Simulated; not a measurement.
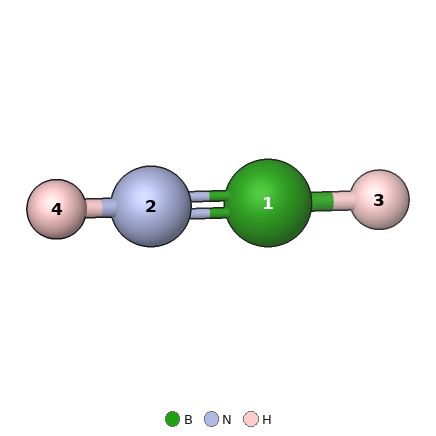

The computed structure is the end point of a PBE0-D4/def2-TZVP optimisation. No frequency run is at hand to confirm it as a minimum.

What are the angles N2–B1–H3, B1–N2–H4?

```tsv
angle	degrees
N2–B1–H3	180.0
B1–N2–H4	180.0
```

Timing: the PBE0-D4/def2-TZVP relaxation behind this (4 atoms in its input) needed 9 s of wall time on 2 threads of Intel Xeon at 2.5 GHz. The host was shared with other jobs. The program was a development build.
